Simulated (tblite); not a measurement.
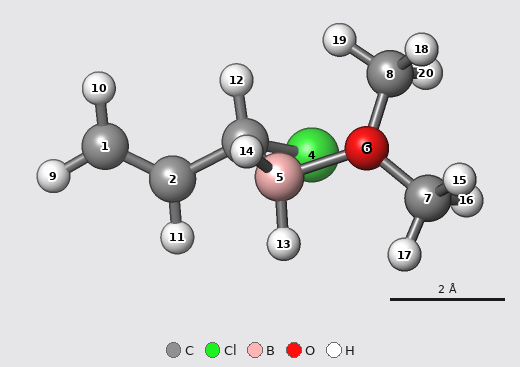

Figure 1. The structure as given in the input (ball-and-stick view, seen at a tilt; atoms are numbered from 1 in the order of the input). Bond lengths as drawn: B–C 1.64 Å, B–H 1.18 to 1.19 Å, B–O 1.63 Å, C–C 1.32 to 1.48 Å, C–Cl 1.81 Å, C–H 1.08 to 1.10 Å and C–O 1.41 Å.

## C$_{5}$H$_{12}$BClO: saddle-point search

C$_{5}$H$_{12}$BClO, SMILES C=C[C@H](Cl)[BH2-][O+](C)C, computed with GFN2-xTB saddle search (eigenvector following) and harmonic vibrations, gas phase (tblite 0.8.0).

Input file:
```
{"job": {"xc": "GFN2-xTB", "basis": "xTB", "kind": "saddle"}, "charge": 0, "multiplicity": 1}
C      3.510393    -0.226906     0.005794
C      2.423819     0.167151    -0.635596
C      1.065634    -0.380535    -0.390001
Cl     0.334026    -0.816632    -1.990782
B      0.125803     0.702527     0.401707
O     -1.422713     0.200538     0.357899
C     -2.481279     1.012080    -0.096588
C     -1.782178    -1.154499     0.511911
H      4.470921     0.226341    -0.169959
H      3.480641    -1.008699     0.747453
H      2.479399     0.959515    -1.369841
H      1.155745    -1.335529     0.134955
H      0.110272     1.762851    -0.121719
H      0.398791     0.722674     1.557948
H     -3.275952     1.030291     0.658159
H     -2.890501     0.642820    -1.042833
H     -2.093859     2.017480    -0.236200
H     -2.567166    -1.241418     1.271134
H     -0.903043    -1.700920     0.838835
H     -2.138755    -1.579132    -0.432277
```

The first line tells a small driver script what to run in tblite; the rest is the geometry in Å.

Hardware: 1 CPU thread, shared host.

Run as:
```bash
OMP_NUM_THREADS=1 python <driver script> task.json out
```

What the program printed:
```
step      E/eV     max force
  0    -724.54304   0.0630
  1    -724.53987   0.1155
  2    -724.54153   0.0684
  3    -724.54056   0.0307
  4    -724.54258   0.0455
  5    -724.54678   0.0485
  6    -724.55071   0.0269
  7    -724.55608   0.0428
  8    -724.55998   0.1076
  9    -724.55783   0.0239
 10    -724.55997   0.0230
 11    -724.56261   0.0323
 12    -724.56496   0.0415
 13    -724.56702   0.0320
 14    -724.56929   0.0595
 15    -724.57114   0.0499
 16    -724.57347   0.0672
 17    -724.57514   0.0563
 18    -724.57572   0.1544
 19    -724.57602   0.0308
 20    -724.57655   0.0763
 21    -724.57635   0.0037
lowest wavenumbers (cm-1): -193.1 24.9 50.8 68.4 119.0 154.4
```

Trajectory as extended XYZ (Å, eV, eV/Å), 11 of the 12 frames kept, from step=0 to step=21:
```
20
Properties=species:S:1:pos:R:3:forces:R:3 step=0 energy=-724.54304
C     3.5104   -0.2269    0.0058   -0.0060   0.0000  -0.0090
C     2.4238    0.1672   -0.6356   -0.0060   0.0000  -0.0030
C     1.0656   -0.3805   -0.3900   -0.0070  -0.0010  -0.0050
Cl    0.3340   -0.8166   -1.9908   -0.0160   0.0110  -0.0050
B     0.1258    0.7025    0.4017    0.0070   0.0000   0.0100
O    -1.4227    0.2005    0.3579   -0.0030   0.0110   0.0620
C    -2.4813    1.0121   -0.0966    0.0040  -0.0030  -0.0050
C    -1.7822   -1.1545    0.5119   -0.0010   0.0000   0.0150
H     4.4709    0.2263   -0.1700   -0.0050   0.0040  -0.0010
H     3.4806   -1.0087    0.7475   -0.0040  -0.0050  -0.0130
H     2.4794    0.9595   -1.3698   -0.0090   0.0060   0.0020
H     1.1557   -1.3355    0.1350   -0.0050  -0.0060  -0.0130
H     0.1103    1.7629   -0.1217   -0.0010  -0.0010   0.0080
H     0.3988    0.7227    1.5579    0.0350  -0.0010   0.0040
H    -3.2760    1.0303    0.6582   -0.0300   0.0110  -0.0330
H    -2.8905    0.6428   -1.0428    0.0430  -0.0190  -0.0220
H    -2.0939    2.0175   -0.2362    0.0060  -0.0040  -0.0050
H    -2.5672   -1.2414    1.2711   -0.0270  -0.0230  -0.0060
H    -0.9030   -1.7009    0.8388   -0.0020   0.0050   0.0300
H    -2.1388   -1.5791   -0.4323    0.0260   0.0150  -0.0100
20
Properties=species:S:1:pos:R:3:forces:R:3 step=1 energy=-724.53987
C     3.5250   -0.2114   -0.0142   -0.0140   0.0000  -0.0080
C     2.4245    0.1835   -0.6313    0.0070   0.0040   0.0030
C     1.0763   -0.3823   -0.3768   -0.0070   0.0010   0.0060
Cl    0.3283   -0.7999   -1.9750    0.0000   0.0110  -0.0040
B     0.1240    0.6774    0.4381   -0.0060   0.0190   0.0340
O    -1.4105    0.1780    0.2657   -0.0430  -0.1070  -0.0060
C    -2.4713    1.0125   -0.1360   -0.0140   0.0120   0.0100
C    -1.8021   -1.1555    0.5190   -0.0230   0.0500   0.0060
H     4.4775    0.2574   -0.1936   -0.0070  -0.0020  -0.0010
H     3.5145   -1.0096    0.7108   -0.0020   0.0070  -0.0190
H     2.4594    0.9917   -1.3501   -0.0030  -0.0050   0.0120
H     1.1791   -1.3451    0.1319   -0.0020   0.0040  -0.0140
H     0.1347    1.7608   -0.0398   -0.0060  -0.0300   0.0280
H     0.3572    0.6449    1.6051   -0.0100  -0.0090  -0.0410
H    -3.2320    1.0689    0.6546    0.0360   0.0010  -0.0590
H    -2.9339    0.6361   -1.0568    0.0460   0.0090   0.0410
H    -2.0618    2.0042   -0.3133   -0.0160  -0.0290  -0.0110
H    -2.5692   -1.1856    1.3042    0.0390   0.0110  -0.0530
H    -0.9258   -1.7040    0.8509   -0.0040   0.0080   0.0180
H    -2.1940   -1.6219   -0.3935    0.0310   0.0470   0.0590
20
Properties=species:S:1:pos:R:3:forces:R:3 step=3 energy=-724.54056
C     3.5199   -0.2054   -0.0106    0.0010   0.0000  -0.0050
C     2.4202    0.1773   -0.6359   -0.0090   0.0020  -0.0030
C     1.0726   -0.3894   -0.3787   -0.0040   0.0010  -0.0030
Cl    0.3255   -0.8167   -1.9745   -0.0090   0.0130  -0.0040
B     0.1258    0.6768    0.4322    0.0020   0.0030   0.0100
O    -1.4146    0.1836    0.3021   -0.0040  -0.0040   0.0270
C    -2.4675    1.0157   -0.1243    0.0040  -0.0010  -0.0050
C    -1.8018   -1.1552    0.5161   -0.0020   0.0080   0.0110
H     4.4711    0.2648   -0.1923   -0.0050   0.0000  -0.0030
H     3.5102   -0.9943    0.7238   -0.0020  -0.0090  -0.0060
H     2.4550    0.9768   -1.3636   -0.0050   0.0090  -0.0010
H     1.1771   -1.3488    0.1354   -0.0040  -0.0010  -0.0110
H     0.1314    1.7540   -0.0568   -0.0010  -0.0060   0.0160
H     0.3732    0.6572    1.5947    0.0090  -0.0080  -0.0020
H    -3.2439    1.0640    0.6486   -0.0110   0.0030  -0.0240
H    -2.9076    0.6436   -1.0558    0.0260  -0.0120  -0.0110
H    -2.0599    2.0096   -0.2875    0.0030  -0.0050  -0.0090
H    -2.5791   -1.2032    1.2876   -0.0070  -0.0060  -0.0060
H    -0.9286   -1.7077    0.8493   -0.0010   0.0050   0.0220
H    -2.1790   -1.6026   -0.4098    0.0180   0.0090   0.0050
20
Properties=species:S:1:pos:R:3:forces:R:3 step=5 energy=-724.54678
C     3.5145   -0.1810   -0.0198    0.0020  -0.0020  -0.0030
C     2.4119    0.1871   -0.6488   -0.0040   0.0030   0.0000
C     1.0707   -0.3926   -0.3909   -0.0040   0.0010   0.0050
Cl    0.2988   -0.7681   -1.9880    0.0020   0.0130   0.0110
B     0.1268    0.6432    0.4698    0.0090   0.0170   0.0020
O    -1.4012    0.1666    0.2568    0.0190  -0.0330   0.0300
C    -2.4435    1.0128   -0.1644    0.0020   0.0090  -0.0050
C    -1.8132   -1.1511    0.5435   -0.0040   0.0130   0.0030
H     4.4600    0.3011   -0.1997   -0.0010  -0.0020  -0.0030
H     3.5116   -0.9681    0.7164    0.0010  -0.0080  -0.0090
H     2.4383    0.9862   -1.3775   -0.0020   0.0090   0.0060
H     1.1818   -1.3690    0.0898   -0.0050   0.0160  -0.0140
H     0.1544    1.7474    0.0427    0.0010  -0.0310   0.0260
H     0.3538    0.5547    1.6343   -0.0090  -0.0070  -0.0280
H    -3.2139    1.0880    0.6123   -0.0030   0.0050  -0.0090
H    -2.8947    0.6329   -1.0868   -0.0020  -0.0090  -0.0170
H    -2.0190    1.9964   -0.3477    0.0010  -0.0140  -0.0070
H    -2.5906   -1.1508    1.3166    0.0030   0.0070  -0.0090
H    -0.9487   -1.7021    0.9027   -0.0090   0.0170   0.0080
H    -2.1978   -1.6337   -0.3613    0.0030  -0.0030   0.0130
20
Properties=species:S:1:pos:R:3:forces:R:3 step=7 energy=-724.55608
C     3.5214   -0.1673   -0.0527   -0.0240  -0.0090  -0.0040
C     2.4048    0.2184   -0.6468    0.0240   0.0060   0.0070
C     1.0729   -0.3836   -0.3947   -0.0010   0.0030   0.0060
Cl    0.2841   -0.6975   -1.9971    0.0050   0.0090   0.0070
B     0.1237    0.6052    0.5182    0.0050   0.0170   0.0040
O    -1.3943    0.1451    0.2367   -0.0110  -0.0220   0.0130
C    -2.4135    0.9999   -0.2249    0.0010   0.0050   0.0070
C    -1.8397   -1.1455    0.5895   -0.0140   0.0210  -0.0010
H     4.4590    0.3322   -0.2270   -0.0010  -0.0070   0.0020
H     3.5384   -0.9875    0.6480   -0.0030   0.0230  -0.0360
H     2.4120    1.0504   -1.3402    0.0030  -0.0220   0.0330
H     1.1945   -1.3790    0.0423   -0.0010   0.0190  -0.0110
H     0.1672    1.7347    0.1658   -0.0050  -0.0300   0.0160
H     0.3264    0.4399    1.6788   -0.0080   0.0020  -0.0320
H    -3.1840    1.1361    0.5448    0.0230  -0.0030  -0.0300
H    -2.8717    0.5867   -1.1300    0.0020   0.0010   0.0110
H    -1.9605    1.9611   -0.4571   -0.0070  -0.0350   0.0020
H    -2.6245   -1.0889    1.3537    0.0160   0.0050  -0.0160
H    -0.9898   -1.6942    0.9856   -0.0060   0.0110   0.0040
H    -2.2265   -1.6661   -0.2932    0.0020   0.0070   0.0170
20
Properties=species:S:1:pos:R:3:forces:R:3 step=11 energy=-724.56261
C     3.5356   -0.1928   -0.0898   -0.0300  -0.0030  -0.0060
C     2.4087    0.2522   -0.6197    0.0300   0.0000   0.0090
C     1.0761   -0.3552   -0.3876    0.0000   0.0020  -0.0010
Cl    0.2997   -0.6257   -2.0053    0.0010   0.0070  -0.0010
B     0.1133    0.6039    0.5408    0.0000   0.0020   0.0010
O    -1.3963    0.1324    0.2340   -0.0060  -0.0010   0.0000
C    -2.4050    0.9762   -0.2685    0.0020  -0.0030   0.0010
C    -1.8535   -1.1406    0.6283   -0.0040   0.0060   0.0020
H     4.4752    0.3078   -0.2498    0.0000  -0.0040   0.0020
H     3.5609   -1.0676    0.5410   -0.0050   0.0210  -0.0240
H     2.4090    1.1359   -1.2455    0.0050  -0.0190   0.0230
H     1.1954   -1.3626    0.0208   -0.0010   0.0050  -0.0060
H     0.1483    1.7410    0.2168   -0.0020  -0.0040   0.0040
H     0.3058    0.4138    1.6979   -0.0010  -0.0010  -0.0050
H    -3.1768    1.1550    0.4901    0.0070  -0.0010  -0.0100
H    -2.8637    0.5276   -1.1559    0.0010  -0.0030   0.0030
H    -1.9408    1.9199   -0.5424    0.0000  -0.0100  -0.0030
H    -2.6427   -1.0525    1.3842    0.0030   0.0030   0.0000
H    -1.0100   -1.6807    1.0487    0.0000   0.0020   0.0040
H    -2.2392   -1.6880   -0.2382    0.0000   0.0000   0.0060
20
Properties=species:S:1:pos:R:3:forces:R:3 step=13 energy=-724.56702
C     3.5396   -0.2026   -0.1104   -0.0130  -0.0070   0.0020
C     2.4127    0.2811   -0.6045    0.0100   0.0010  -0.0010
C     1.0769   -0.3300   -0.4016   -0.0010  -0.0050  -0.0060
Cl    0.3064   -0.5286   -2.0344    0.0090   0.0080   0.0160
B     0.1097    0.5912    0.5598    0.0010   0.0000  -0.0060
O    -1.3951    0.1147    0.2355   -0.0070  -0.0130   0.0010
C    -2.3876    0.9499   -0.3122   -0.0010  -0.0020  -0.0020
C    -1.8721   -1.1353    0.6770   -0.0060   0.0080  -0.0020
H     4.4820    0.2997   -0.2482   -0.0040  -0.0070   0.0050
H     3.5626   -1.1132    0.4675   -0.0030   0.0230  -0.0220
H     2.4160    1.1996   -1.1780    0.0020  -0.0230   0.0220
H     1.1891   -1.3551   -0.0361   -0.0020   0.0210  -0.0130
H     0.1361    1.7390    0.2759    0.0000  -0.0030   0.0010
H     0.3016    0.3632    1.7097    0.0020   0.0000  -0.0040
H    -3.1623    1.1744    0.4311    0.0050  -0.0010  -0.0090
H    -2.8454    0.4680   -1.1826    0.0020   0.0020   0.0100
H    -1.9066    1.8727   -0.6258   -0.0030  -0.0150   0.0000
H    -2.6552   -1.0079    1.4341    0.0070   0.0020  -0.0070
H    -1.0353   -1.6753    1.1112   -0.0010   0.0050   0.0000
H    -2.2732   -1.7055   -0.1679    0.0030   0.0060   0.0130
20
Properties=species:S:1:pos:R:3:forces:R:3 step=15 energy=-724.57114
C     3.5302   -0.2349   -0.1066    0.0270   0.0030   0.0020
C     2.4248    0.3022   -0.5920   -0.0370  -0.0050  -0.0090
C     1.0710   -0.2846   -0.4438   -0.0010  -0.0220  -0.0010
Cl    0.3175   -0.3683   -2.0957    0.0200   0.0050   0.0400
B     0.1091    0.5993    0.5561    0.0060   0.0020  -0.0040
O    -1.3929    0.1004    0.2423   -0.0220  -0.0200   0.0050
C    -2.3843    0.9111   -0.3450    0.0060  -0.0240   0.0220
C    -1.8694   -1.1311    0.7343   -0.0140   0.0180  -0.0100
H     4.4879    0.2482   -0.2020   -0.0110  -0.0020   0.0040
H     3.5194   -1.1736    0.4216    0.0030  -0.0280   0.0070
H     2.4614    1.2481   -1.1148   -0.0040   0.0220  -0.0040
H     1.1509   -1.3324   -0.1364   -0.0050   0.0450  -0.0210
H     0.1124    1.7551    0.3027    0.0010  -0.0220   0.0040
H     0.3209    0.3433    1.6970    0.0000   0.0060  -0.0220
H    -3.1622    1.1669    0.3841    0.0000  -0.0010   0.0040
H    -2.8379    0.3937   -1.1959   -0.0040  -0.0150  -0.0060
H    -1.9023    1.8183   -0.6959    0.0160   0.0170  -0.0110
H    -2.6499   -0.9735    1.4890    0.0150   0.0000  -0.0160
H    -1.0313   -1.6541    1.1866   -0.0010   0.0060  -0.0010
H    -2.2750   -1.7340   -0.0858    0.0060   0.0150   0.0180
20
Properties=species:S:1:pos:R:3:forces:R:3 step=17 energy=-724.57514
C     3.5232   -0.2702   -0.1219    0.0000  -0.0020   0.0010
C     2.4341    0.3317   -0.5683   -0.0100  -0.0040  -0.0070
C     1.0663   -0.2340   -0.4762    0.0020  -0.0200  -0.0100
Cl    0.3365   -0.1987   -2.1414    0.0210  -0.0010   0.0450
B     0.1062    0.6041    0.5611    0.0020   0.0000  -0.0080
O    -1.3923    0.0837    0.2567   -0.0140  -0.0080  -0.0030
C    -2.3727    0.8644   -0.3879    0.0010  -0.0030   0.0070
C    -1.8763   -1.1233    0.7981   -0.0090   0.0130  -0.0070
H     4.4925    0.1968   -0.1718   -0.0160  -0.0090   0.0050
H     3.4871   -1.2502    0.3270    0.0010   0.0170  -0.0140
H     2.4959    1.3172   -1.0123   -0.0040  -0.0210   0.0150
H     1.1181   -1.3008   -0.2339   -0.0010   0.0530  -0.0190
H     0.0851    1.7664    0.3422    0.0010  -0.0140   0.0030
H     0.3373    0.3192    1.6904    0.0010   0.0020  -0.0130
H    -3.1523    1.1738    0.3197    0.0160  -0.0090  -0.0190
H    -2.8261    0.2967   -1.2072    0.0030   0.0070   0.0160
H    -1.8792    1.7430   -0.7954   -0.0050  -0.0230   0.0100
H    -2.6623   -0.9310    1.5387    0.0100  -0.0010  -0.0120
H    -1.0432   -1.6284    1.2799   -0.0040   0.0090  -0.0040
H    -2.2779   -1.7605    0.0024    0.0030   0.0100   0.0140
20
Properties=species:S:1:pos:R:3:forces:R:3 step=19 energy=-724.57602
C     3.5218   -0.2783   -0.1305    0.0180   0.0020   0.0030
C     2.4356    0.3380   -0.5623   -0.0210   0.0010  -0.0040
C     1.0652   -0.2210   -0.4803    0.0000  -0.0050   0.0000
Cl    0.3419   -0.1610   -2.1448    0.0020   0.0010   0.0020
B     0.1053    0.6056    0.5646    0.0010  -0.0010   0.0000
O    -1.3923    0.0805    0.2624    0.0020   0.0030   0.0000
C    -2.3680    0.8516   -0.3992    0.0010  -0.0010  -0.0020
C    -1.8800   -1.1196    0.8133    0.0010  -0.0020   0.0040
H     4.4935    0.1830   -0.1728    0.0020   0.0050   0.0010
H     3.4810   -1.2656    0.2983   -0.0010  -0.0300   0.0070
H     2.5021    1.3303   -0.9864    0.0000   0.0270  -0.0060
H     1.1117   -1.2895   -0.2521   -0.0020   0.0010  -0.0030
H     0.0785    1.7690    0.3549    0.0000  -0.0010   0.0000
H     0.3411    0.3133    1.6905    0.0000   0.0000  -0.0010
H    -3.1541    1.1666    0.2973   -0.0020   0.0020   0.0010
H    -2.8136    0.2748   -1.2158    0.0000  -0.0030  -0.0010
H    -1.8721    1.7256   -0.8116    0.0010   0.0010  -0.0030
H    -2.6691   -0.9190    1.5477   -0.0010   0.0010   0.0020
H    -1.0496   -1.6202    1.3038   -0.0010   0.0010   0.0010
H    -2.2791   -1.7641    0.0229   -0.0010  -0.0030   0.0000
20
Properties=species:S:1:pos:R:3:forces:R:3 step=21 energy=-724.57635
C     3.5221   -0.2821   -0.1352    0.0020  -0.0010   0.0000
C     2.4356    0.3413   -0.5571   -0.0020   0.0010   0.0000
C     1.0651   -0.2184   -0.4803    0.0000   0.0000  -0.0010
Cl    0.3454   -0.1535   -2.1463    0.0010   0.0020   0.0000
B     0.1044    0.6065    0.5648    0.0000   0.0000   0.0000
O    -1.3931    0.0806    0.2646    0.0000   0.0010   0.0000
C    -2.3676    0.8484   -0.4028    0.0000  -0.0010  -0.0010
C    -1.8807   -1.1185    0.8177    0.0000  -0.0010   0.0020
H     4.4939    0.1798   -0.1717    0.0000   0.0000   0.0000
H     3.4813   -1.2766    0.2787   -0.0010  -0.0030  -0.0020
H     2.5018    1.3402   -0.9671    0.0010   0.0030   0.0020
H     1.1110   -1.2876   -0.2556   -0.0010   0.0010  -0.0020
H     0.0765    1.7698    0.3552    0.0000   0.0000   0.0010
H     0.3413    0.3145    1.6905    0.0000   0.0000   0.0000
H    -3.1526    1.1708    0.2917    0.0000   0.0000  -0.0020
H    -2.8148    0.2660   -1.2145    0.0010  -0.0010   0.0000
H    -1.8700    1.7181   -0.8226    0.0000  -0.0020  -0.0010
H    -2.6728   -0.9167    1.5485    0.0000   0.0010   0.0010
H    -1.0511   -1.6158    1.3131   -0.0010   0.0010   0.0010
H    -2.2757   -1.7668    0.0282    0.0000  -0.0010   0.0020
```

Key numbers:

```csv
quantity,value
outcome,converged
total energy,−724.5764 eV
point group,C1
wall time,8.2 s
peak memory,0.19 GiB
```

Hardware: one thread of Arm Neoverse V1. The machine was shared with other jobs.
